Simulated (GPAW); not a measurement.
# Eigenchannels: In chain with one Ag atom in line

The transmission of an In chain with one Ag atom in line is taken apart here into eigenchannels, independent ways through the junction (PBE in GPAW, DZP basis). They are numbered by size at each energy, so that one number can stand for different waves at different energies. The atoms stand where they were built, without relaxation. Spin–orbit coupling is left out. Both spins are treated alike.

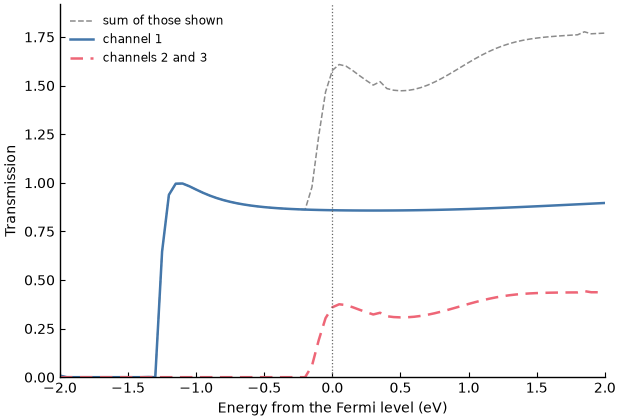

At the Fermi level channel 1, channel 2 and channel 3 pass 0.86, 0.36 and 0.36 of an electron wave for each spin. In this window channel 2 passes more than a tenth only from −0.10 eV on. The leads are straight, evenly spaced chains, which a free chain of such atoms needn't be.

Values given without a source come from calculations.

Measured cost: 44 s on 1 thread of Arm Neoverse V2, shared host (GPAW, transmission, PBE, LCAO, In10Ag, 11 atoms, k-mesh 1×1×3, basis dzp, transverse mesh 1×1).
